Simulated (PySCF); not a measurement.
## Run report: C₅H₈O₂Si, spin–spin coupling calculation

System: C₅H₈O₂Si, SMILES Cc1ccc(O[SiH3])o1.
Method: PBE0/STO-3G indirect spin-spin coupling, non-relativistic, gas phase (PySCF 2.14.0).

The run did not end well. The geometry comes from this level: GFN2-xTB.

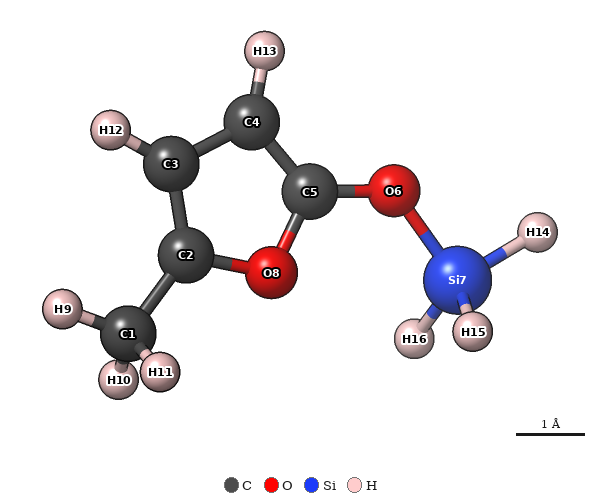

Fig. 1: The input geometry (ball-and-stick view, seen at a tilt; atoms are numbered from 1 in the order of the input). Bond lengths as drawn: C–C 1.36 to 1.49 Å, C–H 1.07 to 1.09 Å, C–O 1.32 to 1.36 Å, H–Si 1.45 to 1.46 Å and O–Si 1.64 Å.

**Input file**
```
{"job": {"kind": "j", "xc": "PBE0", "basis": "STO-3G", "scf": {"max_cycle": 8}}, "charge": 0, "multiplicity": 1}
C     -2.445390    -0.812107    -0.240729
C     -1.311307     0.138900    -0.105636
C     -1.258286     1.494806    -0.047419
C      0.112046     1.852498     0.083950
C      0.793637     0.676370     0.096960
O      2.091821     0.431868     0.199033
Si     2.800873    -1.048968     0.193384
O     -0.048642    -0.371491    -0.016672
H     -3.375429    -0.257368    -0.316468
H     -2.323451    -1.428788    -1.130447
H     -2.493708    -1.475065     0.622450
H     -2.088891     2.169012    -0.091841
H      0.528221     2.834787     0.157149
H      4.177696    -0.604944     0.336267
H      2.311969    -1.851543     1.314157
H      2.521243    -1.739021    -1.065549
```

The first line tells a small driver script what to run in PySCF; the rest is the geometry in Å.

Machine: 1 CPU thread, shared host.

Launch command:
```bash
OMP_NUM_THREADS=1 python <driver script> task.json out
```

**What the program printed**
```
final grid: 133360 points
cycle   1  E = -626.9189324249  dE =  1.601e+00  |g| = 5.945e-01  |ddm| = 5.398e+00
cycle   2  E = -626.8988507411  dE =  2.008e-02  |g| = 6.996e-01  |ddm| = 1.626e+00
cycle   3  E = -627.0308899816  dE = -1.320e-01  |g| = 9.377e-02  |ddm| = 8.980e-01
cycle   4  E = -627.0333753202  dE = -2.485e-03  |g| = 3.644e-02  |ddm| = 1.851e-01
cycle   5  E = -627.0337967139  dE = -4.214e-04  |g| = 7.509e-03  |ddm| = 5.994e-02
cycle   6  E = -627.0338130324  dE = -1.632e-05  |g| = 2.689e-03  |ddm| = 1.226e-02
cycle   7  E = -627.0338152551  dE = -2.223e-06  |g| = 4.013e-04  |ddm| = 3.730e-03
cycle   8  E = -627.0338152906  dE = -3.551e-08  |g| = 2.234e-04  |ddm| = 7.267e-04
SCF not converged, last energy = -627.0338152906
```

**Outcome**

- outcome: not converged
- total energy: −627.033815 hartree
- HOMO: −3.04 eV
- LUMO: 4.16 eV
- dipole moment: 1.82 D
- wall time: 2.2 s
- peak memory: 0.52 GiB

Some settings of this run were drawn to be unusual or wrong. The run did not converge. At least one of its steps failed, so the values that rest on that step are not results.

Hardware used: one thread of Arm Neoverse V1. The machine was shared with other jobs.
